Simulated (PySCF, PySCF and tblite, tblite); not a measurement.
# C₆H₈O₂: conformers and averaged spectra

Aim: find the conformers of C₆H₈O₂ (`O=C1C=C[C@H](O)CC1`), weigh them, and average their properties.

Programs: PySCF 2.14.0 with density-fitted response routines of our own, and tblite 0.8.0. All values are computed, except where a source is named. Atoms count from 0 throughout.

### 1 The molecule as given

16 atoms, charge 0, multiplicity 1; geometry from: MMFF94s geometry.

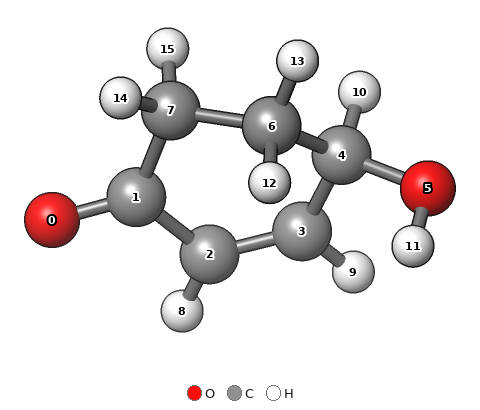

The starting geometry (oxygen red, carbon grey, hydrogen white), atoms numbered.

### 2 GFN2-xTB relaxation, conformer 1

Job settings and geometry (Å):

```
{"job": {"xc": "GFN2-xTB", "basis": "xTB", "kind": "relax"}, "charge": 0, "multiplicity": 1}
O     -2.693300     0.955000     0.601500
C     -1.610500     0.538900     0.237000
C     -1.392600    -0.933000     0.106700
C     -0.207000    -1.406000    -0.268700
C      1.004500    -0.564800    -0.474600
O      2.124100    -1.237900     0.062800
C      0.878900     0.814900     0.170500
C     -0.459400     1.460700    -0.126700
H     -2.261800    -1.564200     0.268800
H     -0.097700    -2.484800    -0.412900
H      1.172700    -0.458600    -1.560600
H      1.958600    -1.378400     1.015400
H      0.996500     0.719100     1.272200
H      1.701300     1.459000    -0.163100
H     -0.564800     2.392900     0.444500
H     -0.557100     1.696100    -1.184000
```

Launch:

```sh
$ OMP_NUM_THREADS=1 python ens_run.py task.json out
```

The driver reads the study from task.json and runs its stages one after another.

What it wrote:

```text
step      E/eV     max force
  0    -680.91410    0.906
  1    -680.94721    0.659
  2    -680.95819    0.585
  3    -680.96821    0.323
  4    -680.97740    0.205
  5    -680.98169    0.206
  6    -680.98536    0.184
  7    -680.98878    0.143
  8    -680.99168    0.102
  9    -680.99309    0.104
 10    -680.99422    0.103
 11    -680.99552    0.113
 12    -680.99705    0.101
 13    -680.99841    0.104
 14    -680.99952    0.093
 15    -681.00068    0.094
 16    -681.00222    0.098
 17    -681.00398    0.113
 18    -681.00553    0.094
 19    -681.00685    0.094
 20    -681.00816    0.101
 21    -681.00951    0.096
 22    -681.01067    0.074
 23    -681.01142    0.065
 24    -681.01190    0.055
 25    -681.01232    0.050
 26    -681.01271    0.042
 27    -681.01305    0.049
 28    -681.01334    0.061
 29    -681.01367    0.059
 30    -681.01403    0.050
 31    -681.01439    0.054
 32    -681.01468    0.044
 33    -681.01490    0.039
 34    -681.01490    0.039
 35    -681.01499    0.028
 36    -681.01516    0.044
 37    -681.01523    0.046
 38    -681.01533    0.038
 39    -681.01545    0.021
 40    -681.01550    0.022
 41    -681.01558    0.026
 42    -681.01564    0.025
 43    -681.01570    0.023
 44    -681.01577    0.022
 45    -681.01584    0.025
 46    -681.01590    0.019
 47    -681.01595    0.021
 48    -681.01601    0.026
 49    -681.01609    0.034
 50    -681.01617    0.029
 51    -681.01623    0.024
 52    -681.01628    0.020
 53    -681.01634    0.025
 54    -681.01640    0.029
 55    -681.01646    0.022
 56    -681.01651    0.020
 57    -681.01656    0.015
 58    -681.01661    0.023
 59    -681.01668    0.024
 60    -681.01675    0.030
 61    -681.01683    0.032
 62    -681.01691    0.023
 63    -681.01699    0.018
 64    -681.01706    0.022
 65    -681.01715    0.033
 66    -681.01725    0.035
 67    -681.01733    0.026
 68    -681.01738    0.016
 69    -681.01740    0.013
 70    -681.01743    0.013
 71    -681.01744    0.012
 72    -681.01746    0.009
 73    -681.01746    0.007
 74    -681.01747    0.006
 75    -681.01747    0.008
 76    -681.01748    0.006
 77    -681.01748    0.004
 78    -681.01748    0.004
 79    -681.01748    0.004
```

Run time: 0.44 s. Hardware: 1 thread of Intel Xeon at 2.60GHz, shared host.

The energy fell by 0.103 eV, and the atoms moved 0.13 Å (root mean square).

GFN2-xTB relaxation, conformer 2:

Job settings and geometry (Å):

```
{"job": {"xc": "GFN2-xTB", "basis": "xTB", "kind": "relax"}, "charge": 0, "multiplicity": 1}
O      2.824000     0.916000     0.399300
C      1.645700     0.607000     0.163200
C      0.604600     1.642200     0.188000
C     -0.679700     1.328100    -0.081100
C     -1.153200    -0.077700    -0.314000
O     -2.404700    -0.224500     0.337000
C     -0.169800    -1.112500     0.214100
C      1.264600    -0.805400    -0.200600
H      0.918700     2.659500     0.380400
H     -1.435400     2.104000    -0.091400
H     -1.320200    -0.215000    -1.397600
H     -2.718400    -1.131300     0.173700
H     -0.238000    -1.146600     1.324600
H     -0.458600    -2.116500    -0.126800
H      1.937300    -1.498400     0.295500
H      1.375500    -0.919900    -1.275800
```

What it wrote:

```text
step      E/eV     max force
  0    -680.85329    2.390
  1    -680.88115    2.340
  2    -680.92174    0.325
  3    -680.92707    0.313
  4    -680.93827    0.275
  5    -680.94317    0.159
  6    -680.94527    0.112
  7    -680.94755    0.135
  8    -680.94976    0.149
  9    -680.95154    0.125
 10    -680.95270    0.102
 11    -680.95376    0.092
 12    -680.95499    0.092
 13    -680.95621    0.115
 14    -680.95711    0.083
 15    -680.95772    0.064
 16    -680.95831    0.078
 17    -680.95905    0.077
 18    -680.95985    0.080
 19    -680.96056    0.062
 20    -680.96115    0.057
 21    -680.96175    0.061
 22    -680.96247    0.079
 23    -680.96328    0.068
 24    -680.96401    0.065
 25    -680.96453    0.056
 26    -680.96488    0.048
 27    -680.96521    0.037
 28    -680.96521    0.037
 29    -680.96538    0.034
 30    -680.96573    0.030
 31    -680.96581    0.034
 32    -680.96608    0.030
 33    -680.96618    0.032
 34    -680.96625    0.022
 35    -680.96631    0.024
 36    -680.96638    0.023
 37    -680.96645    0.025
 38    -680.96650    0.016
 39    -680.96654    0.015
 40    -680.96659    0.021
 41    -680.96666    0.021
 42    -680.96672    0.020
 43    -680.96677    0.021
 44    -680.96682    0.019
 45    -680.96687    0.019
 46    -680.96692    0.019
 47    -680.96697    0.019
 48    -680.96700    0.018
 49    -680.96704    0.017
 50    -680.96708    0.014
 51    -680.96712    0.014
 52    -680.96715    0.015
 53    -680.96719    0.017
 54    -680.96723    0.018
 55    -680.96728    0.015
 56    -680.96731    0.012
 57    -680.96734    0.010
 58    -680.96736    0.011
 59    -680.96737    0.009
 60    -680.96739    0.010
 61    -680.96741    0.012
 62    -680.96743    0.016
 63    -680.96745    0.015
 64    -680.96747    0.009
 65    -680.96748    0.010
 66    -680.96749    0.009
 67    -680.96751    0.011
 68    -680.96752    0.010
 69    -680.96753    0.011
 70    -680.96754    0.009
 71    -680.96756    0.010
 72    -680.96757    0.010
 73    -680.96758    0.008
 74    -680.96759    0.006
 75    -680.96759    0.006
 76    -680.96760    0.006
 77    -680.96761    0.009
 78    -680.96762    0.012
 79    -680.96763    0.010
 80    -680.96764    0.010
 81    -680.96765    0.008
 82    -680.96766    0.011
 83    -680.96767    0.010
 84    -680.96768    0.007
 85    -680.96768    0.005
 86    -680.96769    0.004
 87    -680.96769    0.005
 88    -680.96769    0.004
```

It took 0.46 s on 1 thread of Intel Xeon at 2.60GHz, shared host.

Gain 0.114 eV; displacement 0.10 Å root mean square.

### 3 GFN2-xTB relaxation, conformer 3

Job settings and geometry (Å):

```
{"job": {"xc": "GFN2-xTB", "basis": "xTB", "kind": "relax"}, "charge": 0, "multiplicity": 1}
O     -2.169600     2.026200    -0.215500
C     -1.280700     1.212400    -0.082600
C      0.136700     1.677600     0.034900
C      1.127600     0.814300     0.198100
C      0.935800    -0.679800     0.254400
O      1.995700    -1.291200    -0.468900
C     -0.375100    -1.098800    -0.414000
C     -1.542000    -0.267200     0.092700
H      0.288700     2.749300    -0.009100
H      2.134500     1.188400     0.325500
H      0.971200    -1.029200     1.283300
H      2.815800    -1.135400     0.034400
H     -0.296700    -1.001700    -1.491700
H     -0.552900    -2.168100    -0.227000
H     -2.447500    -0.518300    -0.485400
H     -1.749100    -0.469700     1.159400
```

What it wrote:

```text
step      E/eV     max force
  0    -680.85911    1.058
  1    -680.89966    0.384
  2    -680.91108    0.459
  3    -680.92238    0.272
  4    -680.92867    0.240
  5    -680.93365    0.163
  6    -680.93719    0.184
  7    -680.94015    0.146
  8    -680.94210    0.094
  9    -680.94364    0.099
 10    -680.94510    0.091
 11    -680.94662    0.095
 12    -680.94796    0.089
 13    -680.94908    0.105
 14    -680.95000    0.082
 15    -680.95070    0.052
 16    -680.95123    0.062
 17    -680.95176    0.093
 18    -680.95245    0.108
 19    -680.95333    0.094
 20    -680.95419    0.077
 21    -680.95478    0.053
 22    -680.95517    0.058
 23    -680.95552    0.059
 24    -680.95586    0.058
 25    -680.95608    0.042
 26    -680.95622    0.023
 27    -680.95622    0.023
 28    -680.95628    0.022
 29    -680.95646    0.022
 30    -680.95650    0.020
 31    -680.95664    0.029
 32    -680.95674    0.044
 33    -680.95684    0.031
 34    -680.95691    0.025
 35    -680.95697    0.017
 36    -680.95702    0.020
 37    -680.95707    0.020
 38    -680.95711    0.024
 39    -680.95716    0.021
 40    -680.95720    0.021
 41    -680.95724    0.018
 42    -680.95727    0.017
 43    -680.95730    0.019
 44    -680.95733    0.016
 45    -680.95736    0.014
 46    -680.95738    0.013
 47    -680.95741    0.011
 48    -680.95743    0.013
 49    -680.95745    0.012
 50    -680.95746    0.014
 51    -680.95748    0.014
 52    -680.95751    0.019
 53    -680.95755    0.020
 54    -680.95757    0.014
 55    -680.95759    0.009
 56    -680.95760    0.010
 57    -680.95761    0.010
 58    -680.95762    0.011
 59    -680.95763    0.007
 60    -680.95764    0.007
 61    -680.95765    0.007
 62    -680.95766    0.010
 63    -680.95767    0.010
 64    -680.95767    0.005
 65    -680.95768    0.005
 66    -680.95768    0.005
 67    -680.95769    0.006
 68    -680.95769    0.006
 69    -680.95770    0.006
 70    -680.95770    0.006
 71    -680.95771    0.005
 72    -680.95771    0.005
 73    -680.95772    0.006
 74    -680.95772    0.007
 75    -680.95773    0.008
 76    -680.95774    0.008
 77    -680.95774    0.006
 78    -680.95775    0.008
 79    -680.95776    0.008
 80    -680.95777    0.007
 81    -680.95777    0.005
 82    -680.95777    0.004
```

It took 0.44 s on 1 thread of Intel Xeon at 2.60GHz, shared host.

Gain 0.099 eV; displacement 0.08 Å root mean square.

**GFN2-xTB relaxation, conformer 4**

Job settings and geometry (Å):

```
{"job": {"xc": "GFN2-xTB", "basis": "xTB", "kind": "relax"}, "charge": 0, "multiplicity": 1}
O      2.604900    -1.205800     0.006600
C      1.498700    -0.638100    -0.004200
C      1.448200     0.820200     0.228700
C      0.258600     1.466600     0.203100
C     -1.048300     0.795500    -0.088800
O     -1.766800     0.635500     1.117300
C     -0.873000    -0.551900    -0.792900
C      0.209900    -1.401400    -0.122400
H      2.381100     1.325200     0.429600
H      0.223500     2.525200     0.421400
H     -1.647500     1.447300    -0.744300
H     -1.152900     0.301100     1.799400
H     -1.825100    -1.106900    -0.775700
H     -0.589100    -0.386200    -1.839700
H     -0.110800    -1.720400     0.874700
H      0.381200    -2.296900    -0.724200
```

What it wrote:

```text
step      E/eV     max force
  0    -680.83055    2.611
  1    -680.86472    2.466
  2    -680.91429    0.419
  3    -680.92103    0.327
  4    -680.93190    0.261
  5    -680.93612    0.166
  6    -680.93899    0.137
  7    -680.94193    0.144
  8    -680.94359    0.120
  9    -680.94449    0.066
 10    -680.94521    0.063
 11    -680.94608    0.089
 12    -680.94697    0.092
 13    -680.94771    0.065
 14    -680.94825    0.053
 15    -680.94868    0.053
 16    -680.94907    0.051
 17    -680.94949    0.066
 18    -680.94996    0.083
 19    -680.95049    0.069
 20    -680.95102    0.058
 21    -680.95147    0.061
 22    -680.95187    0.065
 23    -680.95227    0.075
 24    -680.95264    0.053
 25    -680.95288    0.037
 26    -680.95288    0.037
 27    -680.95297    0.028
 28    -680.95313    0.030
 29    -680.95320    0.027
 30    -680.95329    0.026
 31    -680.95336    0.022
 32    -680.95343    0.021
 33    -680.95351    0.025
 34    -680.95357    0.018
 35    -680.95362    0.017
 36    -680.95366    0.014
 37    -680.95370    0.016
 38    -680.95373    0.014
 39    -680.95375    0.012
 40    -680.95377    0.013
 41    -680.95379    0.010
 42    -680.95380    0.008
 43    -680.95381    0.008
 44    -680.95382    0.009
 45    -680.95383    0.010
 46    -680.95385    0.008
 47    -680.95386    0.008
 48    -680.95387    0.009
 49    -680.95388    0.009
 50    -680.95390    0.011
 51    -680.95391    0.009
 52    -680.95392    0.006
 53    -680.95393    0.006
 54    -680.95394    0.005
 55    -680.95394    0.004
 56    -680.95394    0.004
```

Wall time 0.3 s (1 thread of Intel Xeon at 2.60GHz, shared host).

Relaxing gained 0.123 eV and moved the atoms by 0.07 Å on average (rms).

### 4 GFN2-xTB relaxation, conformer 5

Job settings and geometry (Å):

```
{"job": {"xc": "GFN2-xTB", "basis": "xTB", "kind": "relax"}, "charge": 0, "multiplicity": 1}
O      2.892500     0.221800     0.414400
C      1.664700     0.164600     0.229800
C      0.931600     1.390400    -0.108400
C     -0.400500     1.354900    -0.334500
C     -1.204800     0.083000    -0.295500
O     -1.874600     0.012200     0.946100
C     -0.333500    -1.157000    -0.481400
C      0.897100    -1.118100     0.434300
H      1.498100     2.310700    -0.146600
H     -0.933600     2.269400    -0.540200
H     -1.964600     0.104700    -1.095100
H     -2.405000     0.817400     1.050600
H     -0.919900    -2.061900    -0.246000
H      0.000500    -1.226900    -1.525100
H      0.602300    -1.190200     1.486800
H      1.542300    -1.966000     0.199600
```

What it wrote:

```text
step      E/eV     max force
  0    -680.81463    2.455
  1    -680.83959    2.381
  2    -680.88531    0.374
  3    -680.89046    0.288
  4    -680.89926    0.220
  5    -680.90200    0.123
  6    -680.90404    0.120
  7    -680.90612    0.112
  8    -680.90747    0.102
  9    -680.90826    0.068
 10    -680.90884    0.069
 11    -680.90950    0.060
 12    -680.91020    0.071
 13    -680.91082    0.061
 14    -680.91127    0.055
 15    -680.91162    0.052
 16    -680.91196    0.046
 17    -680.91233    0.061
 18    -680.91276    0.085
 19    -680.91323    0.079
 20    -680.91365    0.046
 21    -680.91399    0.047
 22    -680.91428    0.064
 23    -680.91460    0.077
 24    -680.91494    0.063
 25    -680.91524    0.042
 26    -680.91545    0.042
 27    -680.91563    0.040
 28    -680.91563    0.040
 29    -680.91571    0.036
 30    -680.91588    0.041
 31    -680.91595    0.035
 32    -680.91607    0.044
 33    -680.91621    0.055
 34    -680.91629    0.032
 35    -680.91636    0.027
 36    -680.91642    0.031
 37    -680.91648    0.024
 38    -680.91653    0.017
 39    -680.91656    0.014
 40    -680.91658    0.019
 41    -680.91661    0.016
 42    -680.91663    0.013
 43    -680.91665    0.010
 44    -680.91666    0.017
 45    -680.91668    0.020
 46    -680.91671    0.016
 47    -680.91673    0.012
 48    -680.91675    0.008
 49    -680.91676    0.012
 50    -680.91677    0.013
 51    -680.91679    0.009
 52    -680.91680    0.009
 53    -680.91682    0.011
 54    -680.91683    0.012
 55    -680.91685    0.010
 56    -680.91686    0.009
 57    -680.91687    0.006
 58    -680.91687    0.005
 59    -680.91688    0.005
 60    -680.91688    0.003
```

Wall time 0.33 s (1 thread of Intel Xeon at 2.60GHz, shared host).

Gain 0.102 eV; displacement 0.07 Å root mean square.

**GFN2-xTB relaxation, conformer 6**

Job settings and geometry (Å):

```
{"job": {"xc": "GFN2-xTB", "basis": "xTB", "kind": "relax"}, "charge": 0, "multiplicity": 1}
O      2.901100     0.405800     0.328900
C      1.669000     0.315200     0.198600
C      0.874800     1.526500    -0.034100
C     -0.459300     1.442000    -0.228000
C     -1.210500     0.140800    -0.261300
O     -1.874400     0.007900     0.977700
C     -0.293300    -1.053900    -0.518800
C      0.955700    -1.003300     0.370500
H      1.394500     2.474400    -0.013500
H     -1.047100     2.341900    -0.332400
H     -1.973700     0.189000    -1.056800
H     -2.443600    -0.780000     0.928800
H     -0.836200    -1.991900    -0.314000
H      0.020000    -1.062700    -1.570900
H      0.689000    -1.127400     1.425300
H      1.626500    -1.815400     0.088400
```

What it wrote:

```text
step      E/eV     max force
  0    -680.80499    2.468
  1    -680.82784    2.405
  2    -680.87244    0.381
  3    -680.87729    0.320
  4    -680.88634    0.235
  5    -680.89019    0.171
  6    -680.89221    0.123
  7    -680.89437    0.112
  8    -680.89567    0.108
  9    -680.89653    0.072
 10    -680.89721    0.074
 11    -680.89788    0.069
 12    -680.89844    0.056
 13    -680.89887    0.059
 14    -680.89926    0.063
 15    -680.89966    0.059
 16    -680.90005    0.055
 17    -680.90046    0.055
 18    -680.90098    0.094
 19    -680.90169    0.112
 20    -680.90250    0.087
 21    -680.90320    0.060
 22    -680.90372    0.057
 23    -680.90419    0.069
 24    -680.90470    0.069
 25    -680.90509    0.048
 26    -680.90534    0.049
 27    -680.90552    0.037
 28    -680.90552    0.037
 29    -680.90561    0.031
 30    -680.90581    0.033
 31    -680.90587    0.024
 32    -680.90599    0.032
 33    -680.90606    0.024
 34    -680.90615    0.023
 35    -680.90622    0.024
 36    -680.90628    0.023
 37    -680.90633    0.021
 38    -680.90637    0.016
 39    -680.90639    0.014
 40    -680.90642    0.017
 41    -680.90645    0.014
 42    -680.90649    0.019
 43    -680.90652    0.016
 44    -680.90654    0.015
 45    -680.90657    0.016
 46    -680.90660    0.015
 47    -680.90662    0.012
 48    -680.90664    0.012
 49    -680.90667    0.015
 50    -680.90670    0.014
 51    -680.90672    0.011
 52    -680.90674    0.007
 53    -680.90675    0.010
 54    -680.90677    0.011
 55    -680.90678    0.012
 56    -680.90679    0.006
 57    -680.90679    0.004
 58    -680.90680    0.004
 59    -680.90680    0.006
 60    -680.90681    0.009
 61    -680.90681    0.008
 62    -680.90682    0.005
 63    -680.90682    0.005
 64    -680.90683    0.005
 65    -680.90683    0.006
 66    -680.90684    0.004
 67    -680.90684    0.004
```

Run time: 0.44 s. Hardware: 1 thread of Intel Xeon at 2.60GHz, shared host.

Relaxing gained 0.102 eV and moved the atoms by 0.08 Å on average (rms).

(Part 1 of 4 ends here.)
